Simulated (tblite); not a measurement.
# C4H10B2O: geometry relaxation

- system: C4H10B2O, SMILES BOB(C)C(=C)C
- method: GFN2-xTB geometry optimisation, gas phase (tblite 0.8.0)

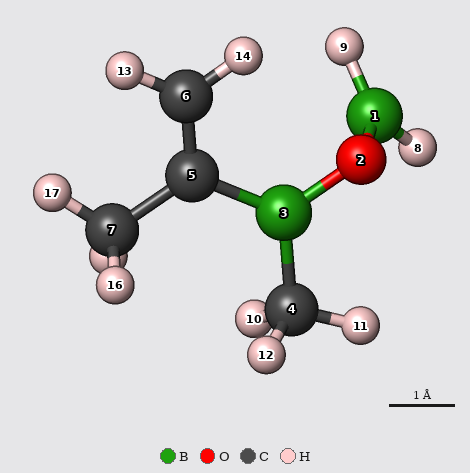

The structure as given in the input (ball-and-stick view, seen at a tilt; atoms are numbered from 1 in the order of the input).

### The input
```
{"job": {"xc": "GFN2-xTB", "basis": "xTB", "kind": "relax"}, "charge": 0, "multiplicity": 1}
B      2.327600     1.205900    -0.296300
O      1.595900     0.741200     0.881400
B      0.565200    -0.173200     0.402900
C      0.876300    -1.720000     0.268400
C     -0.908100     0.372600     0.120800
C     -1.212800     1.659800     0.348200
C     -1.968500    -0.570600    -0.382600
H      3.279400     0.632000    -0.676700
H      1.984900     2.200400    -0.835400
H      0.742600    -2.054900    -0.770900
H      1.921300    -1.923200     0.587000
H      0.187800    -2.306700     0.933800
H     -2.215000     2.042500     0.188100
H     -0.459900     2.357600     0.721600
H     -1.594700    -1.138900    -1.249000
H     -2.243000    -1.280100     0.444700
H     -2.886000    -0.032200    -0.696000
```

The first line tells a small driver script what to run in tblite; the rest is the geometry in Å.

Hardware: 1 CPU thread, shared host.

Command:
```bash
OMP_NUM_THREADS=1 python <driver script> task.json out
```

### What the program printed
```
step      E/eV     max force
  0    -549.52205    3.836
  1    -549.84464    2.524
  2    -549.99249    2.067
  3    -550.04790    0.868
  4    -550.09049    0.617
  5    -550.11014    0.438
  6    -550.13805    0.462
  7    -550.17327    0.529
  8    -550.20240    0.478
  9    -550.22457    0.520
 10    -550.25164    0.514
 11    -550.28473    0.413
 12    -550.31239    0.360
 13    -550.32790    0.332
 14    -550.33824    0.265
 15    -550.34884    0.274
 16    -550.35741    0.276
 17    -550.36547    0.249
 18    -550.37422    0.282
 19    -550.38536    0.257
 20    -550.39883    0.232
 21    -550.41382    0.251
 22    -550.42822    0.468
 23    -550.43975    0.217
 24    -550.44925    0.229
 25    -550.46056    0.246
 26    -550.47291    0.301
 27    -550.48405    0.266
 28    -550.49497    0.225
 29    -550.50342    0.207
 30    -550.51037    0.208
 31    -550.51696    0.214
 32    -550.52256    0.151
 33    -550.52658    0.129
 34    -550.52908    0.231
 35    -550.53266    0.319
 36    -550.53621    0.216
 37    -550.54440    0.175
 38    -550.54799    0.240
 39    -550.55921    0.429
 40    -550.56858    0.432
 41    -550.57937    0.260
 42    -550.58774    0.225
 43    -550.59508    0.195
 44    -550.60118    0.270
 45    -550.60655    0.228
 46    -550.61317    0.269
 47    -550.61835    0.257
 48    -550.62650    0.227
 49    -550.63453    0.237
 50    -550.64340    0.281
 51    -550.65213    0.285
 52    -550.65871    0.169
 53    -550.66095    0.277
 54    -550.66551    0.138
 55    -550.66777    0.108
 56    -550.67009    0.161
 57    -550.67303    0.192
 58    -550.67771    0.188
 59    -550.68314    0.168
 60    -550.68763    0.136
 61    -550.69097    0.127
 62    -550.69524    0.151
 63    -550.70032    0.187
 64    -550.70586    0.199
 65    -550.71090    0.196
 66    -550.71850    0.277
 67    -550.73016    0.316
 68    -550.75352    0.503
 69    -550.77692    0.509
 70    -550.78817    0.922
 71    -550.83836    0.402
 72    -550.87001    0.437
 73    -550.88771    0.681
 74    -550.91988    0.537
 75    -550.93716    0.313
 76    -550.95816    0.717
 77    -550.96921    0.760
 78    -550.99716    0.378
 79    -551.01567    0.224
 80    -551.04001    0.290
 81    -551.05013    0.285
 82    -551.05959    0.232
 83    -551.07048    0.192
 84    -551.07900    0.186
 85    -551.08528    0.210
 86    -551.08924    0.160
 87    -551.09252    0.121
 88    -551.09540    0.122
 89    -551.09785    0.116
 90    -551.10125    0.124
 91    -551.10439    0.175
 92    -551.10709    0.179
 93    -551.11020    0.147
 94    -551.11364    0.150
 95    -551.11643    0.155
 96    -551.11841    0.139
 97    -551.12010    0.113
 98    -551.12199    0.100
 99    -551.12402    0.091
100    -551.12585    0.082
101    -551.12724    0.061
102    -551.12813    0.046
103    -551.12857    0.041
104    -551.12883    0.035
105    -551.12908    0.041
106    -551.12938    0.032
107    -551.12977    0.037
108    -551.13022    0.042
109    -551.13067    0.048
110    -551.13106    0.052
111    -551.13139    0.040
112    -551.13163    0.029
113    -551.13178    0.024
114    -551.13187    0.018
115    -551.13192    0.014
116    -551.13198    0.017
117    -551.13206    0.021
118    -551.13218    0.024
119    -551.13232    0.023
120    -551.13245    0.026
121    -551.13261    0.032
122    -551.13281    0.036
123    -551.13306    0.037
124    -551.13330    0.040
125    -551.13352    0.042
126    -551.13379    0.040
127    -551.13420    0.044
128    -551.13480    0.061
129    -551.13557    0.062
130    -551.13640    0.056
131    -551.13711    0.055
132    -551.13757    0.044
133    -551.13778    0.034
134    -551.13791    0.037
135    -551.13804    0.051
136    -551.13840    0.035
137    -551.13876    0.043
138    -551.13922    0.040
139    -551.13952    0.037
140    -551.13976    0.033
141    -551.14000    0.032
142    -551.14021    0.034
143    -551.14036    0.031
144    -551.14047    0.024
145    -551.14058    0.026
146    -551.14071    0.030
147    -551.14086    0.034
148    -551.14106    0.041
149    -551.14128    0.049
150    -551.14154    0.050
151    -551.14186    0.042
152    -551.14213    0.026
153    -551.14231    0.026
154    -551.14244    0.024
155    -551.14258    0.026
156    -551.14269    0.021
157    -551.14276    0.016
158    -551.14282    0.019
159    -551.14287    0.016
160    -551.14292    0.014
161    -551.14297    0.016
162    -551.14300    0.017
163    -551.14305    0.017
164    -551.14310    0.017
165    -551.14317    0.023
166    -551.14324    0.027
167    -551.14331    0.024
168    -551.14338    0.025
169    -551.14346    0.027
170    -551.14355    0.044
171    -551.14362    0.025
172    -551.14374    0.024
173    -551.14392    0.034
174    -551.14406    0.036
175    -551.14428    0.030
176    -551.14447    0.033
177    -551.14467    0.032
178    -551.14488    0.034
179    -551.14510    0.037
180    -551.14527    0.029
181    -551.14543    0.027
182    -551.14555    0.027
183    -551.14564    0.029
184    -551.14571    0.021
185    -551.14576    0.016
186    -551.14580    0.015
187    -551.14584    0.017
188    -551.14587    0.013
189    -551.14590    0.010
190    -551.14592    0.010
191    -551.14594    0.009
192    -551.14596    0.008
193    -551.14597    0.007
194    -551.14598    0.007
195    -551.14599    0.008
196    -551.14600    0.008
197    -551.14602    0.009
198    -551.14603    0.009
199    -551.14606    0.013
200    -551.14609    0.014
201    -551.14612    0.012
202    -551.14615    0.012
203    -551.14619    0.015
204    -551.14625    0.024
205    -551.14632    0.030
206    -551.14640    0.028
207    -551.14651    0.028
208    -551.14663    0.035
209    -551.14675    0.029
210    -551.14690    0.039
211    -551.14710    0.024
212    -551.14723    0.033
213    -551.14734    0.060
214    -551.14748    0.028
215    -551.14764    0.019
216    -551.14779    0.024
217    -551.14792    0.026
218    -551.14797    0.039
219    -551.14807    0.024
220    -551.14815    0.013
221    -551.14818    0.009
222    -551.14820    0.009
223    -551.14821    0.007
224    -551.14823    0.009
225    -551.14824    0.008
226    -551.14825    0.006
227    -551.14826    0.005
228    -551.14826    0.004
229    -551.14827    0.004
230    -551.14827    0.005
231    -551.14827    0.005
232    -551.14828    0.004
233    -551.14828    0.004
234    -551.14828    0.002
```

### Trajectory as extended XYZ (Å, eV, eV/Å), 12 frames, from step=0 to step=234
```
17
Properties=species:S:1:pos:R:3:forces:R:3 step=0 energy=-549.52205
B     2.3276    1.2059   -0.2963   -1.0800  -0.4280   2.2990
O     1.5959    0.7412    0.8814   -0.1520  -0.4840  -3.8020
B     0.5652   -0.1732    0.4029    0.4690   1.1550   0.9350
C     0.8763   -1.7200    0.2684    0.2630  -0.2690   0.6180
C    -0.9081    0.3726    0.1208    0.4010   0.4200   0.1730
C    -1.2128    1.6598    0.3482    0.2650  -0.1740   0.0640
C    -1.9685   -0.5706   -0.3826   -0.4360  -0.3340   0.2470
H     3.2794    0.6320   -0.6767   -0.0420  -0.0880   0.1490
H     1.9849    2.2004   -0.8354   -0.0200  -0.1170   0.1850
H     0.7426   -2.0549   -0.7709    0.0330  -0.0290   0.5020
H     1.9213   -1.9232    0.5870   -0.7280  -0.1060  -0.3010
H     0.1878   -2.3067    0.9338    0.6470   0.3990  -0.7570
H    -2.2150    2.0425    0.1881    0.1820   0.0430   0.0170
H    -0.4599    2.3576    0.7216   -0.3890  -0.3280  -0.1720
H    -1.5947   -1.1389   -1.2490   -0.1840   0.1030   0.4580
H    -2.2430   -1.2801    0.4447    0.2380   0.5110  -0.8690
H    -2.8860   -0.0322   -0.6960    0.5320  -0.2750   0.2530
17
Properties=species:S:1:pos:R:3:forces:R:3 step=21 energy=-550.41382
B     2.5183    1.3400   -0.3437   -0.1530  -0.1460  -0.0270
O     1.4788    0.7141    0.1753    0.0090   0.0730  -0.1380
B     0.5120   -0.2076    0.3029   -0.2050   0.0430  -0.0320
C     0.8391   -1.7732    0.3329   -0.0770   0.1770   0.0080
C    -0.9924    0.3233    0.2015   -0.0140  -0.0570  -0.1260
C    -1.2614    1.6160    0.3994   -0.0010  -0.0290  -0.0750
C    -2.0683   -0.6048   -0.3277    0.1650   0.0760   0.0420
H     3.5693    0.8159   -0.5017    0.0320  -0.0880   0.1210
H     2.3751    2.4501   -0.7282    0.0200   0.1010   0.0670
H     0.7408   -2.1535   -0.6869    0.0120  -0.0590   0.1400
H     1.8620   -1.9664    0.6545   -0.1430  -0.0760   0.0040
H     0.1407   -2.3326    0.9596    0.2110   0.0370  -0.1310
H    -2.2266    2.0544    0.1716    0.0710  -0.0780   0.1890
H    -0.5049    2.2888    0.7801   -0.1090  -0.0700  -0.1010
H    -1.6721   -1.1264   -1.1996   -0.1450  -0.0010   0.0200
H    -2.3417   -1.3620    0.4112    0.1200   0.1280  -0.0230
H    -2.9757   -0.0641   -0.6110    0.2060  -0.0320   0.0620
17
Properties=species:S:1:pos:R:3:forces:R:3 step=42 energy=-550.58774
B     2.6161    1.2543   -0.3064    0.0740   0.0250   0.1110
O     1.3508    0.9003   -0.1664   -0.0030   0.0570  -0.0570
B     0.4612   -0.1007    0.0020    0.1200  -0.1300  -0.0670
C     0.8759   -1.6171    0.2853   -0.0370   0.0310  -0.0070
C    -1.0513    0.3380   -0.0228    0.0470  -0.1290   0.0770
C    -1.3259    1.5798    0.3782   -0.0230  -0.0970  -0.0080
C    -2.1287   -0.6615   -0.3375   -0.0690  -0.0290  -0.0280
H     3.5337    0.5012   -0.2724   -0.1210  -0.0580  -0.0800
H     2.8117    2.4117   -0.4413    0.0980  -0.0020   0.0090
H     0.7994   -2.2041   -0.6335    0.0590   0.0900   0.0810
H     1.8979   -1.7053    0.6531   -0.1030  -0.0290  -0.0650
H     0.2059   -2.0936    1.0005    0.0930   0.0310  -0.0130
H    -2.3269    1.9311    0.5611   -0.1140   0.0940  -0.1260
H    -0.5186    2.2707    0.5587   -0.1000   0.0300   0.0870
H    -1.8715   -1.2081   -1.2413    0.0530  -0.0580  -0.0150
H    -2.2393   -1.3852    0.4673    0.1030  -0.0320   0.0580
H    -3.0972   -0.1995   -0.4944   -0.0780   0.2070   0.0430
17
Properties=species:S:1:pos:R:3:forces:R:3 step=63 energy=-550.70032
B     2.6489    1.1126   -0.2579   -0.1090   0.1050  -0.0810
O     1.3647    0.9850    0.0576   -0.0160  -0.0580  -0.0390
B     0.4575   -0.0252    0.1305   -0.0030   0.1540  -0.0760
C     0.9467   -1.5333    0.2793   -0.0280   0.0610   0.0930
C    -1.0744    0.3797    0.0248    0.0820  -0.1020   0.0870
C    -1.4772    1.6183    0.3160    0.1250  -0.0520  -0.0600
C    -2.1079   -0.6634   -0.3099    0.0090  -0.0170   0.0240
H     3.2996    0.1952   -0.6334   -0.0330   0.0860  -0.0630
H     3.1115    2.1998   -0.2118    0.0020  -0.1290   0.1350
H     0.8345   -2.0395   -0.6754   -0.0710  -0.0430  -0.0980
H     1.9977   -1.5970    0.5459    0.0210   0.0250   0.0350
H     0.3861   -2.1111    1.0048   -0.1120  -0.0410   0.0660
H    -2.5167    1.9139    0.2946    0.0350  -0.0230   0.0120
H    -0.7681    2.3803    0.5886    0.0190   0.0460  -0.0120
H    -1.8680   -1.1765   -1.2382    0.0720  -0.0030  -0.0050
H    -2.1473   -1.4094    0.4826    0.0300  -0.0290  -0.0190
H    -3.0946   -0.2172   -0.4078   -0.0220   0.0180   0.0020
17
Properties=species:S:1:pos:R:3:forces:R:3 step=85 energy=-551.08528
B     2.5969    1.3328   -0.4099    0.2000  -0.0460  -0.0170
O     1.5331    0.6520   -0.1401   -0.1780  -0.0850   0.0730
B     0.5215   -0.1316    0.1136    0.0140  -0.0490  -0.0650
C     0.7643   -1.6774    0.4488    0.0100   0.0360  -0.0450
C    -0.9800    0.3712    0.0171   -0.0330   0.1450   0.0410
C    -1.3366    1.6294    0.2668   -0.0400  -0.0020   0.0460
C    -2.0014   -0.6799   -0.3258    0.0100   0.0510   0.0220
H     3.0473    1.3076   -1.4999   -0.0400   0.0660  -0.0780
H     3.1454    1.9239    0.4472    0.0100   0.1120   0.0800
H     0.6192   -2.2472   -0.4680    0.0220  -0.0710   0.0310
H     1.7619   -1.9026    0.8170   -0.0130   0.0560  -0.0030
H     0.0362   -2.0412    1.1664    0.0790  -0.1020   0.0740
H    -2.3643    1.9693    0.2464    0.0420  -0.0950  -0.0520
H    -0.6151    2.3853    0.5384    0.0340  -0.0780  -0.0540
H    -1.7208   -1.1641   -1.2595   -0.0640  -0.0290  -0.0020
H    -2.0094   -1.4398    0.4538   -0.0560  -0.0120  -0.0440
H    -3.0053   -0.2757   -0.4222    0.0020   0.1050  -0.0060
17
Properties=species:S:1:pos:R:3:forces:R:3 step=106 energy=-551.12938
B     2.5169    1.3807   -0.3916   -0.0050   0.0140  -0.0020
O     1.5285    0.5872   -0.1269    0.0060  -0.0120   0.0140
B     0.5302   -0.2210    0.1088   -0.0080  -0.0100  -0.0230
C     0.8177   -1.7554    0.4686   -0.0060   0.0160   0.0020
C    -0.9581    0.3292    0.0127   -0.0190  -0.0050  -0.0010
C    -1.2456    1.6056    0.2544    0.0090  -0.0120  -0.0050
C    -2.0573   -0.6315   -0.3506   -0.0040  -0.0060   0.0050
H     2.8996    1.4879   -1.5041    0.0070  -0.0150  -0.0060
H     3.0307    1.9891    0.4804   -0.0130   0.0180   0.0220
H     0.6657   -2.3840   -0.4077   -0.0160   0.0100   0.0240
H     1.8404   -1.9125    0.8048   -0.0090   0.0180  -0.0250
H     0.1512   -2.1243    1.2442    0.0000  -0.0090  -0.0160
H    -2.2554    1.9892    0.2161    0.0280  -0.0010  -0.0160
H    -0.4802    2.3193    0.5123    0.0140  -0.0050   0.0110
H    -1.8189   -1.1386   -1.2843   -0.0020   0.0030   0.0060
H    -2.1647   -1.3954    0.4183    0.0140   0.0180  -0.0030
H    -3.0076   -0.1135   -0.4651    0.0030  -0.0200   0.0130
17
Properties=species:S:1:pos:R:3:forces:R:3 step=127 energy=-551.13420
B     2.4870    1.4129   -0.3583    0.0300   0.0080   0.0170
O     1.5340    0.5709   -0.1159   -0.0020  -0.0250  -0.0030
B     0.5355   -0.2439    0.0936   -0.0120  -0.0130   0.0060
C     0.8095   -1.7811    0.4524   -0.0020   0.0430  -0.0090
C    -0.9473    0.3215   -0.0040    0.0380  -0.0070  -0.0100
C    -1.2030    1.6077    0.2218    0.0130  -0.0090  -0.0390
C    -2.0598   -0.6335   -0.3376    0.0120   0.0300   0.0000
H     2.9085    1.5168   -1.4576   -0.0080   0.0160   0.0090
H     2.9331    2.0603    0.5250    0.0010  -0.0130  -0.0120
H     0.5923   -2.4240   -0.3995   -0.0140   0.0380   0.0120
H     1.8467   -1.9544    0.7317   -0.0330  -0.0010   0.0050
H     0.1749   -2.1180    1.2690    0.0410  -0.0160  -0.0030
H    -2.2009    2.0179    0.1818   -0.0220  -0.0030   0.0010
H    -0.4171    2.3086    0.4575   -0.0100  -0.0400   0.0020
H    -1.8501   -1.1341   -1.2821   -0.0090   0.0020   0.0180
H    -2.1375   -1.4004    0.4312   -0.0110   0.0040  -0.0080
H    -3.0127   -0.1152   -0.4188   -0.0120  -0.0120   0.0140
17
Properties=species:S:1:pos:R:3:forces:R:3 step=148 energy=-551.14106
B     2.4958    1.4350   -0.2567   -0.0140  -0.0170  -0.0090
O     1.5407    0.5832   -0.0549   -0.0030  -0.0050   0.0070
B     0.5388   -0.2420    0.0961    0.0010  -0.0110  -0.0170
C     0.8074   -1.7880    0.4065    0.0150  -0.0110  -0.0020
C    -0.9447    0.3134   -0.0289    0.0010   0.0400  -0.0100
C    -1.1921    1.6159    0.0888   -0.0050  -0.0020   0.0100
C    -2.0708   -0.6525   -0.2745    0.0110   0.0130   0.0120
H     2.9148    1.5860   -1.3518    0.0110   0.0090   0.0120
H     2.9441    2.0472    0.6501   -0.0220  -0.0220  -0.0020
H     0.4028   -2.4215   -0.3799   -0.0050   0.0110  -0.0070
H     1.8676   -2.0112    0.4962    0.0080   0.0060   0.0030
H     0.3247   -2.0962    1.3317    0.0020   0.0130   0.0000
H    -2.1879    2.0291    0.0280   -0.0170  -0.0090  -0.0060
H    -0.3998    2.3268    0.2614    0.0100  -0.0080  -0.0050
H    -1.9525   -1.1214   -1.2512    0.0100  -0.0040   0.0270
H    -2.0602   -1.4412    0.4750   -0.0100  -0.0020  -0.0080
H    -3.0358   -0.1504   -0.2457    0.0080  -0.0010  -0.0040
17
Properties=species:S:1:pos:R:3:forces:R:3 step=170 energy=-551.14355
B     2.4994    1.4404   -0.1855   -0.0040  -0.0080   0.0060
O     1.5375    0.5822   -0.0634    0.0000   0.0070   0.0030
B     0.5349   -0.2454    0.0633    0.0030   0.0010   0.0010
C     0.8144   -1.7932    0.3559   -0.0120   0.0400  -0.0150
C    -0.9480    0.3140   -0.0521    0.0120  -0.0240  -0.0080
C    -1.1897    1.6212    0.0033    0.0000   0.0150  -0.0100
C    -2.0836   -0.6565   -0.2174    0.0010  -0.0170   0.0050
H     2.9679    1.6451   -1.2508    0.0010   0.0060   0.0050
H     2.9030    2.0034    0.7725    0.0030   0.0010  -0.0100
H     0.3056   -2.4339   -0.3583   -0.0160  -0.0250  -0.0310
H     1.8742   -2.0287    0.3211    0.0360  -0.0090   0.0010
H     0.4486   -2.0718    1.3413   -0.0160  -0.0050   0.0290
H    -2.1867    2.0317   -0.0528   -0.0150   0.0030  -0.0040
H    -0.3907    2.3371    0.1078    0.0160   0.0110   0.0160
H    -2.0004   -1.1617   -1.1789   -0.0010   0.0000  -0.0060
H    -2.0472   -1.4204    0.5559   -0.0060   0.0040   0.0260
H    -3.0461   -0.1513   -0.1719   -0.0010  -0.0010  -0.0080
17
Properties=species:S:1:pos:R:3:forces:R:3 step=191 energy=-551.14594
B     2.5006    1.4481   -0.1520    0.0010   0.0060   0.0000
O     1.5389    0.5877   -0.0476    0.0010  -0.0070   0.0000
B     0.5367   -0.2436    0.0551   -0.0030   0.0020  -0.0030
C     0.8121   -1.7982    0.3093    0.0000  -0.0030   0.0010
C    -0.9464    0.3156   -0.0553   -0.0020   0.0020  -0.0040
C    -1.1877    1.6243   -0.0282   -0.0030   0.0010  -0.0060
C    -2.0833   -0.6601   -0.1783   -0.0010   0.0010   0.0000
H     2.9639    1.6825   -1.2135   -0.0010  -0.0020   0.0010
H     2.9093    1.9871    0.8171    0.0020   0.0020   0.0030
H     0.2829   -2.4247   -0.4042    0.0020   0.0010  -0.0070
H     1.8697   -2.0424    0.2492    0.0080   0.0020   0.0010
H     0.4644   -2.0911    1.2982   -0.0060  -0.0020   0.0040
H    -2.1857    2.0332   -0.0893    0.0070  -0.0010   0.0010
H    -0.3877    2.3424    0.0600   -0.0040  -0.0050  -0.0010
H    -1.9584   -1.2706   -1.0714    0.0020   0.0010   0.0030
H    -2.0950   -1.3304    0.6792   -0.0050  -0.0030   0.0000
H    -3.0412   -0.1476   -0.2383    0.0020   0.0030   0.0080
17
Properties=species:S:1:pos:R:3:forces:R:3 step=212 energy=-551.14723
B     2.4967    1.4619   -0.0979   -0.0070  -0.0130   0.0050
O     1.5430    0.5888   -0.0289   -0.0100  -0.0080  -0.0020
B     0.5425   -0.2479    0.0464   -0.0210  -0.0090   0.0160
C     0.8203   -1.8112    0.2446   -0.0260   0.0010  -0.0080
C    -0.9426    0.3120   -0.0571   -0.0190   0.0010  -0.0230
C    -1.1758    1.6215   -0.1157    0.0090  -0.0110   0.0150
C    -2.0946   -0.6544   -0.0837    0.0020  -0.0290   0.0020
H     2.9746    1.7254   -1.1460   -0.0050   0.0060   0.0020
H     2.8832    1.9795    0.8915    0.0140   0.0060   0.0000
H     0.3756   -2.3889   -0.5631    0.0130  -0.0100   0.0150
H     1.8823   -2.0433    0.2743   -0.0080   0.0180  -0.0060
H     0.3771   -2.1767    1.1690   -0.0010   0.0140  -0.0180
H    -2.1727    2.0328   -0.1776    0.0070  -0.0010  -0.0080
H    -0.3699    2.3375   -0.0970    0.0070   0.0100  -0.0030
H    -1.9923   -1.3434   -0.9216    0.0110   0.0220   0.0220
H    -2.1084   -1.2486    0.8293    0.0080   0.0120  -0.0210
H    -3.0459   -0.1329   -0.1762    0.0260  -0.0090   0.0100
17
Properties=species:S:1:pos:R:3:forces:R:3 step=234 energy=-551.14828
B     2.4968    1.4625   -0.0519   -0.0020   0.0010   0.0000
O     1.5397    0.5920   -0.0018    0.0000   0.0000  -0.0010
B     0.5383   -0.2457    0.0423    0.0000   0.0010   0.0010
C     0.8167   -1.8125    0.1998    0.0000   0.0010   0.0010
C    -0.9449    0.3149   -0.0616    0.0000  -0.0010  -0.0020
C    -1.1757    1.6201   -0.1840    0.0000   0.0000  -0.0010
C    -2.0939   -0.6535   -0.0205    0.0010   0.0010   0.0000
H     2.9649    1.7574   -1.0963    0.0000  -0.0010   0.0010
H     2.8970    1.9496    0.9479    0.0000   0.0000  -0.0010
H     0.4055   -2.3715   -0.6379    0.0010  -0.0010   0.0010
H     1.8793   -2.0355    0.2576    0.0000  -0.0010  -0.0010
H     0.3460   -2.2070    1.0976   -0.0010  -0.0010   0.0000
H    -2.1720    2.0308   -0.2567    0.0010   0.0000   0.0000
H    -0.3676    2.3337   -0.2165   -0.0010   0.0000   0.0010
H    -2.0127   -1.3668   -0.8389    0.0000   0.0010   0.0010
H    -2.0757   -1.2187    0.9097    0.0000   0.0010   0.0000
H    -3.0487   -0.1378   -0.0988    0.0010  -0.0010   0.0010
```

### Key numbers

- outcome: converged
- total energy: −551.1483 eV
- wall time: 1.2 s
- peak memory: 0.18 GiB

Hardware used: one thread of Arm Neoverse V1. The machine was shared with other jobs.
